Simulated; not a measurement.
GePH₅Cl₂: nudged elastic band

GePH₅Cl₂, computed with RKS B3LYP/def2-SVP.

One setting was made poor on purpose. It belongs to a series of runs on one base structure; here: band between the two ends. Figures and captions count atoms from 1; the log counts them from 0 in places.

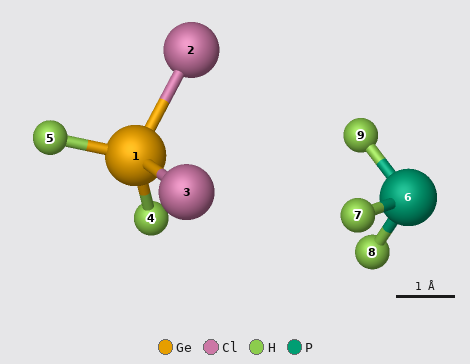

The input geometry (ball-and-stick view, seen at a tilt; atoms are numbered from 1 in the order of the input). Sticks mark near contacts. Bond lengths as drawn: Cl–Ge 2.17 Å, Ge–H 1.53 Å and H–P 1.43 Å.

### Key numbers

- outcome: converged
- highest image above the start: 2.305 eV
- highest image above the end: 1.832 eV
- hardware: 4 threads of Arm Neoverse V2, 24 GiB of memory available, shared host
- wall time: 6.5 min (CPU time 24 min)
- peak memory: 0.29 GiB

### Notes

A deliberately poor setting: straight start. Whether the highest image is a saddle point, and of what order, was not checked.

### Input
```yaml
crystal:
  periodic: [false, false, false]
  atoms:
    - { symbol: Ge, position_ang: [-0.247006, -0.646717, -0.166256] }
    - { symbol: Cl, position_ang: [-0.591375, -0.461608, 1.967985] }
    - { symbol: Cl, position_ang: [1.871458, -0.961882, -0.51139] }
    - { symbol: H, position_ang: [-0.648783, 0.673095, -0.835418] }
    - { symbol: H, position_ang: [-0.992677, -1.891807, -0.662423] }
    - { symbol: P, position_ang: [2.297444, 3.03303, 1.613048] }
    - { symbol: H, position_ang: [2.690502, 1.941033, 0.778146] }
    - { symbol: H, position_ang: [1.466483, 3.611696, 0.601771] }
    - { symbol: H, position_ang: [1.218155, 2.29446, 2.190437] }
basis:
  gaussian: { orbitals: def2-SVP }
hamiltonian:
  xc: b3lyp
neb:
  order_check: false
  images: 9
  f_tol: 0.05
  max_iterations: 60
  initial_path: linear
  final_atoms:
    - { symbol: Ge, position_ang: [0.62272703, 0.18545511, -0.2955882] }
    - { symbol: Cl, position_ang: [-1.28943413, 0.70210577, 3.01476381] }
    - { symbol: Cl, position_ang: [1.71523436, -0.13803769, -2.16836316] }
    - { symbol: H, position_ang: [-0.79913994, 0.62839742, -0.67899296] }
    - { symbol: H, position_ang: [0.63241108, -1.15058021, 0.46563435] }
    - { symbol: P, position_ang: [1.65188251, 1.84636341, 0.99971431] }
    - { symbol: H, position_ang: [2.96231494, 1.29252726, 0.89611705] }
    - { symbol: H, position_ang: [1.82270643, 2.76347588, -0.07929373] }
    - { symbol: H, position_ang: [-0.25450129, 1.46159306, 2.82190853] }
```

Run as:
```bash
dft run input.yaml --threads 4 --pin off --max-ram 5120MiB --backend cpu --events-out ev --progress --plain --runs-dir out
```

### Log
```
Engine: dft, aarch64-unknown-linux-gnu
Functional definition: B3LYP
  parameter a0 = 0.2
  parameter ax = 0.72
  parameter ac = 0.81
  exchange = (1 - a0 - ax)*slater_x + ax*b88_x + a0*exact_x
  correlation = (1 - ac)*vwn_rpa_c + ac*lyp_c
1134 factors; integrals over basis functions are off by at most 3.1e-4 eV
mean field evaluation 1: about -90919.2622 eV, gradient 2.3e1 eV
mean field evaluation 2: about -90919.0271 eV, gradient 2.7e1 eV
mean field evaluation 4: about -90920.2807 eV, gradient 5.3e-1 eV
mean field evaluation 8: about -90920.2899 eV, gradient 1.9e-2 eV
mean field -90920.28994319 eV, -3341.2590274262 hartree, gradient 8.3e-6 eV, S^2 0.000000; 0 other end points of the search recorded, 0 dependent functions left out
the calculation of the forces begins
reference -90920.29021795 eV, -3341.2590375236 hartree; 43, 43 occupied and 68, 68 virtual orbitals, 1134 factors
1136 factors; integrals over basis functions are off by at most 1.2e-3 eV
mean field evaluation 16: about -90918.9510 eV, gradient 2.2e1 eV
mean field -90919.81745775 eV, -3341.2416639067 hartree, gradient 1.8e-5 eV, S^2 0.000000; 0 other end points of the search recorded, 0 dependent functions left out
[... from here on the field's lines of each further geometry are left out, up to the last ...]
NEB iter   1: max|band force component| = 5.943e0 eV/Å  barrier→ = 5.9783 eV  barrier← = 5.5059 eV  Δτ_max = 0.2000 Å  (284 SCF iters)
NEB iter   2: max|band force component| = 2.768e0 eV/Å  barrier→ = 3.4757 eV  barrier← = 3.0032 eV  Δτ_max = 0.2000 Å  (259 SCF iters)
NEB iter   3: max|band force component| = 6.704e0 eV/Å  barrier→ = 2.5621 eV  barrier← = 2.0896 eV  Δτ_max = 0.1018 Å  (253 SCF iters)
NEB iter   4: max|band force component| = 1.738e0 eV/Å  barrier→ = 2.4132 eV  barrier← = 1.9407 eV  Δτ_max = 0.2000 Å  (249 SCF iters)
NEB iter   5: max|band force component| = 8.979e-1 eV/Å  barrier→ = 2.2702 eV  barrier← = 1.7977 eV  Δτ_max = 0.1973 Å  (246 SCF iters)
NEB iter   6: max|band force component| = 4.728e-1 eV/Å  barrier→ = 2.4399 eV  barrier← = 1.9674 eV  CI = image 6  Δτ_max = 0.2000 Å  (248 SCF iters)
NEB iter   7: max|band force component| = 5.857e-1 eV/Å  barrier→ = 2.3997 eV  barrier← = 1.9272 eV  CI = image 6  Δτ_max = 0.0998 Å  (236 SCF iters)
NEB iter   8: max|band force component| = 2.338e-1 eV/Å  barrier→ = 2.3864 eV  barrier← = 1.9140 eV  CI = image 6  Δτ_max = 0.0574 Å  (229 SCF iters)
NEB iter   9: max|band force component| = 1.242e-1 eV/Å  barrier→ = 2.3756 eV  barrier← = 1.9031 eV  CI = image 6  Δτ_max = 0.1196 Å  (226 SCF iters)
NEB iter  10: max|band force component| = 3.081e-1 eV/Å  barrier→ = 2.3536 eV  barrier← = 1.8812 eV  CI = image 6  Δτ_max = 0.0595 Å  (228 SCF iters)
NEB iter  11: max|band force component| = 2.058e-1 eV/Å  barrier→ = 2.3434 eV  barrier← = 1.8709 eV  CI = image 6  Δτ_max = 0.0594 Å  (225 SCF iters)
NEB iter  12: max|band force component| = 1.770e-1 eV/Å  barrier→ = 2.3340 eV  barrier← = 1.8616 eV  CI = image 6  Δτ_max = 0.0594 Å  (225 SCF iters)
NEB iter  13: max|band force component| = 1.424e-1 eV/Å  barrier→ = 2.3263 eV  barrier← = 1.8538 eV  CI = image 6  Δτ_max = 0.0594 Å  (227 SCF iters)
NEB iter  14: max|band force component| = 1.217e-1 eV/Å  barrier→ = 2.3197 eV  barrier← = 1.8473 eV  CI = image 6  Δτ_max = 0.0594 Å  (227 SCF iters)
NEB iter  15: max|band force component| = 1.375e-1 eV/Å  barrier→ = 2.3148 eV  barrier← = 1.8423 eV  CI = image 6  Δτ_max = 0.1187 Å  (229 SCF iters)
NEB iter  16: max|band force component| = 1.755e-1 eV/Å  barrier→ = 2.3086 eV  barrier← = 1.8362 eV  CI = image 6  Δτ_max = 0.1180 Å  (234 SCF iters)
NEB iter  17: max|band force component| = 1.773e-1 eV/Å  barrier→ = 2.3068 eV  barrier← = 1.8343 eV  CI = image 6  Δτ_max = 0.1975 Å  (229 SCF iters)
NEB iter  18: max|band force component| = 1.867e-1 eV/Å  barrier→ = 2.3060 eV  barrier← = 1.8335 eV  CI = image 6  Δτ_max = 0.0995 Å  (238 SCF iters)
NEB iter  19: max|band force component| = 1.464e-1 eV/Å  barrier→ = 2.3058 eV  barrier← = 1.8333 eV  CI = image 6  Δτ_max = 0.0994 Å  (209 SCF iters)
NEB iter  20: max|band force component| = 8.125e-2 eV/Å  barrier→ = 2.3052 eV  barrier← = 1.8327 eV  CI = image 6  Δτ_max = 0.0993 Å  (230 SCF iters)
NEB iter  21: max|band force component| = 5.801e-2 eV/Å  barrier→ = 2.3049 eV  barrier← = 1.8325 eV  CI = image 6  Δτ_max = 0.0884 Å  (231 SCF iters)
NEB iter  22: max|band force component| = 5.188e-2 eV/Å  barrier→ = 2.3048 eV  barrier← = 1.8323 eV  CI = image 6  Δτ_max = 0.0904 Å  (225 SCF iters)
the calculation of the forces begins
reference -90919.76987739 eV, -3341.2399153607 hartree; 43, 43 occupied and 68, 68 virtual orbitals, 1135 factors
1134 factors; integrals over basis functions are off by at most 1.3e-3 eV
mean field evaluation 1504: about -90917.9851 eV, gradient 5.6e-4 eV
mean field -90917.98513523 eV, -3341.1743272960 hartree, gradient 1.5e-5 eV, S^2 0.000000; 1 other end points of the search recorded, 0 dependent functions left out
the calculation of the forces begins
reference -90917.98537639 eV, -3341.1743361583 hartree; 43, 43 occupied and 68, 68 virtual orbitals, 1134 factors
NEB iter  23: max|band force component| = 4.770e-2 eV/Å  barrier→ = 2.3048 eV  barrier← = 1.8323 eV  CI = image 6  Δτ_max = 0.0000 Å  (453 SCF iters)
```

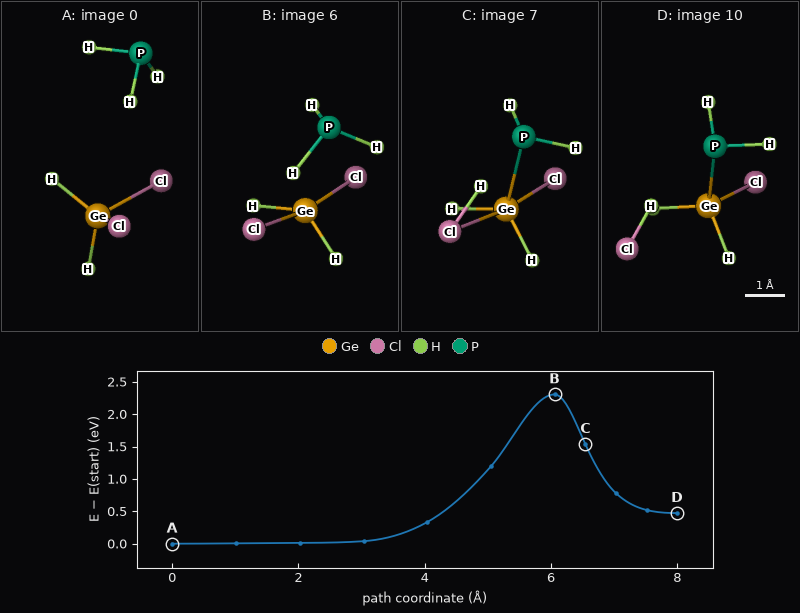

Images of the last band (counted from 0; ball-and-stick, seen at a tilt) above the energy along the path; the line is a cubic interpolation that uses the forces. The highest image is number 6, 2.305 eV above the start and 1.832 eV above the end (the climbing image); the end lies 0.472 eV above the start. The path is 8.00 Å long. The band converged in 23 iterations.

```
Total energy: -90917.98537639 eV, -3341.1743361583 hartree
Atom 0 at     0.194677     0.293895    -0.013993 Å, force    -0.002570     0.011564    -0.000636 eV/Å
Atom 1 at    -1.101222     0.589545     2.189951 Å, force     0.000007    -0.003284     0.004197 eV/Å
Atom 2 at     1.694985     0.338594    -1.685392 Å, force    -0.003069    -0.002029     0.000809 eV/Å
Atom 3 at    -0.924862     1.098095    -0.671948 Å, force     0.001833    -0.000147    -0.007184 eV/Å
Atom 4 at     0.249589    -1.195576     0.319181 Å, force     0.001554    -0.004753     0.002085 eV/Å
Atom 5 at     1.921200     1.846108     1.520431 Å, force     0.003906    -0.002997     0.007146 eV/Å
Atom 6 at     2.708978     0.750909     1.086822 Å, force     0.000981     0.001780     0.000281 eV/Å
Atom 7 at     1.792810     2.554977     0.300495 Å, force    -0.001710     0.000274    -0.004401 eV/Å
Atom 8 at     0.528046     1.314753     1.930352 Å, force    -0.000933    -0.000409    -0.002297 eV/Å
Dipole moment:     0.329054     0.131822    -0.082401 e Å
this run last wrote the band of iteration 23 to [file]
```

### The last band as extended XYZ (Å, eV, eV/Å)
```
9
Properties=species:S:1:pos:R:3:forces:R:3 image=0 energy=-90920.28994
Ge   -0.2470   -0.6467   -0.1663    0.0078  -0.0007  -0.0022
Cl   -0.5914   -0.4616    1.9680   -0.0042   0.0001  -0.0079
Cl    1.8715   -0.9619   -0.5114    0.0088  -0.0003  -0.0003
H    -0.6488    0.6731   -0.8354   -0.0064   0.0032   0.0023
H    -0.9927   -1.8918   -0.6624   -0.0069  -0.0018   0.0070
P     2.2974    3.0330    1.6130   -0.0072  -0.0069  -0.0087
H     2.6905    1.9410    0.7781   -0.0002   0.0065   0.0034
H     1.4665    3.6117    0.6018    0.0049  -0.0022   0.0059
H     1.2182    2.2945    2.1904    0.0034   0.0021   0.0005
9
Properties=species:S:1:pos:R:3:forces:R:3 image=1 energy=-90920.28423
Ge   -0.3676   -0.6568   -0.2532    0.0041   0.0009   0.0030
Cl   -0.5047   -0.4111    1.8979   -0.0033  -0.0001  -0.0009
Cl    1.7210   -0.5988   -0.8375    0.0013  -0.0050   0.0024
H    -1.0843    0.5259   -0.9157   -0.0006   0.0024  -0.0031
H    -0.9180   -2.0440   -0.6061   -0.0024  -0.0039  -0.0007
P     2.3880    3.0214    1.7772    0.0020  -0.0027  -0.0010
H     2.8199    1.7787    1.2193   -0.0022   0.0044  -0.0062
H     1.8860    3.4937    0.5235   -0.0011   0.0056   0.0049
H     1.1239    2.4824    2.1706    0.0022  -0.0016   0.0016
9
Properties=species:S:1:pos:R:3:forces:R:3 image=2 energy=-90920.27751
Ge   -0.4968   -0.6071   -0.3362   -0.0099  -0.0009   0.0061
Cl   -0.6039   -0.1824    1.7892   -0.0024  -0.0043  -0.0055
Cl    1.4873   -0.1122   -1.0579    0.0083  -0.0025  -0.0019
H    -1.5047    0.2990   -1.0540   -0.0007  -0.0013  -0.0004
H    -0.7081   -2.1140   -0.5271   -0.0033  -0.0016  -0.0010
P     2.5506    2.9360    1.8717    0.0031   0.0044   0.0010
H     2.9357    1.6006    1.5393    0.0034   0.0035  -0.0015
H     2.1786    3.2363    0.5238    0.0016   0.0040   0.0029
H     1.2256    2.5352    2.2270   -0.0003  -0.0013   0.0002
9
Properties=species:S:1:pos:R:3:forces:R:3 image=3 energy=-90920.25123
Ge   -0.5015   -0.4111   -0.3466   -0.0379  -0.0138  -0.0252
Cl   -0.8252    0.2905    1.6816   -0.0060  -0.0144  -0.0029
Cl    1.3923    0.3153   -1.1144   -0.0055  -0.0133  -0.0014
H    -1.6106    0.1848   -1.2203   -0.0205  -0.0213  -0.0159
H    -0.4230   -1.9400   -0.2955   -0.0188  -0.0278  -0.0160
P     2.5950    2.6545    1.8863    0.0238   0.0277   0.0163
H     3.0196    1.3555    1.4681    0.0214   0.0183   0.0140
H     2.0901    2.9755    0.5880    0.0205   0.0201   0.0138
H     1.3276    2.1664    2.3287    0.0230   0.0245   0.0172
9
Properties=species:S:1:pos:R:3:forces:R:3 image=4 energy=-90919.95615
Ge   -0.3352   -0.1565   -0.2266   -0.1527  -0.0922  -0.1025
Cl   -0.8747    0.4891    1.7879    0.0440  -0.0091  -0.0636
Cl    1.5366    0.4457   -1.1628   -0.0514   0.0058   0.0771
H    -1.4015    0.5003   -1.1003   -0.1291  -0.1770  -0.1104
H    -0.1938   -1.6680   -0.0830   -0.1657  -0.1440  -0.1376
P     2.4198    2.3493    1.7823    0.1460   0.1217   0.0732
H     2.8516    1.0806    1.2836    0.0745   0.0866   0.0730
H     1.9001    2.7348    0.5068    0.0833   0.0721   0.0825
H     1.1613    1.8160    2.1882    0.1511   0.1360   0.1082
9
Properties=species:S:1:pos:R:3:forces:R:3 image=5 energy=-90919.09557
Ge   -0.1270    0.0709   -0.0818   -0.3864  -0.2275  -0.0720
Cl   -1.0310    0.5046    1.9417    0.0833  -0.0873  -0.2807
Cl    1.6338    0.4169   -1.3958   -0.0800   0.0987   0.3140
H    -1.1439    0.8667   -0.8846   -0.2542  -0.2223  -0.2373
H     0.0742   -1.4187    0.1451   -0.2402  -0.2523  -0.2188
P     2.2092    2.1128    1.6862    0.3507   0.2743   0.1995
H     2.7154    0.8782    1.1711    0.0051   0.1071   0.0900
H     1.8092    2.5881    0.3979    0.0499   0.0223   0.1268
H     0.9242    1.5718    1.9961    0.4717   0.2870   0.0785
9
Properties=species:S:1:pos:R:3:forces:R:3 image=6 energy=-90917.98513
Ge    0.1947    0.2939   -0.0140   -0.0026   0.0116  -0.0006
Cl   -1.1012    0.5895    2.1900    0.0000  -0.0033   0.0042
Cl    1.6950    0.3386   -1.6854   -0.0031  -0.0020   0.0008
H    -0.9249    1.0981   -0.6719    0.0018  -0.0001  -0.0072
H     0.2496   -1.1956    0.3192    0.0016  -0.0048   0.0021
P     1.9212    1.8461    1.5204    0.0039  -0.0030   0.0071
H     2.7090    0.7509    1.0868    0.0010   0.0018   0.0003
H     1.7928    2.5550    0.3005   -0.0017   0.0003  -0.0044
H     0.5280    1.3148    1.9304   -0.0009  -0.0004  -0.0023
9
Properties=species:S:1:pos:R:3:forces:R:3 image=7 energy=-90918.75259
Ge    0.3276    0.3495   -0.0792    0.6646   0.2235  -0.3011
Cl   -1.0544    0.6610    2.3212    0.1964   0.3435   0.5867
Cl    1.7080    0.3280   -1.7928    0.1322  -0.1240  -0.4563
H    -0.9024    1.1033   -0.6253    0.1318  -0.1102   0.1604
H     0.2221   -1.1399    0.3067   -0.0396   0.2279   0.0267
P     1.8321    1.7234    1.4018   -0.4805  -0.4889  -0.5737
H     2.7975    0.7545    1.0556    0.4126   0.1225  -0.0913
H     1.8864    2.5877    0.2881    0.3769   0.1828  -0.1248
H     0.2474    1.2238    2.0998   -1.3946  -0.3771   0.7733
9
Properties=species:S:1:pos:R:3:forces:R:3 image=8 energy=-90919.50963
Ge    0.4296    0.3693   -0.1873    0.1904   0.0234  -0.2044
Cl   -1.1575    0.6536    2.4867   -0.2136   0.0190   0.3128
Cl    1.7108    0.2957   -1.9625    0.0173  -0.1156  -0.3120
H    -0.8604    1.1003   -0.6009    0.0925  -0.0433   0.0318
H     0.2284   -1.0853    0.2736    0.0203   0.1001  -0.0201
P     1.7745    1.6371    1.3006   -0.0992  -0.1469  -0.2024
H     2.8954    0.8066    1.0336    0.1763   0.1269  -0.0255
H     1.9979    2.6229    0.3035    0.2089   0.0596  -0.0100
H     0.0456    1.1912    2.3286   -0.3929  -0.0231   0.4297
9
Properties=species:S:1:pos:R:3:forces:R:3 image=9 energy=-90919.76961
Ge    0.5051    0.3858   -0.3046    0.0371   0.0035  -0.0582
Cl   -1.2997    0.6165    2.6609   -0.0500   0.0098   0.0917
Cl    1.6693    0.2585   -2.1556   -0.0181  -0.0429  -0.0933
H    -0.7999    1.1309   -0.6291    0.0337  -0.0040  -0.0195
H     0.2629   -1.0500    0.1878    0.0243   0.0118  -0.0223
P     1.7809    1.5929    1.2532    0.0000  -0.0158  -0.0309
H     2.9694    0.8425    1.0239    0.0404   0.0321  -0.0016
H     2.0928    2.6460    0.3467    0.0478   0.0122   0.0032
H    -0.1167    1.1681    2.5928   -0.1152  -0.0067   0.1307
9
Properties=species:S:1:pos:R:3:forces:R:3 image=10 energy=-90919.81746
Ge    0.5546    0.4060   -0.4139    0.0009  -0.0016  -0.0049
Cl   -1.4159    0.6176    2.8958    0.0128   0.0068  -0.0021
Cl    1.6742    0.2542   -2.2925   -0.0018   0.0001   0.0051
H    -0.7402    1.1745   -0.7268    0.0014  -0.0001   0.0013
H     0.2802   -1.0303    0.0617    0.0004   0.0020  -0.0004
P     1.7921    1.5587    1.2094    0.0110  -0.0019  -0.0078
H     2.9848    0.7993    1.0208   -0.0068   0.0050   0.0010
H     2.1860    2.6198    0.3413   -0.0058  -0.0054   0.0062
H    -0.2517    1.1916    2.8799   -0.0120  -0.0050   0.0015
```
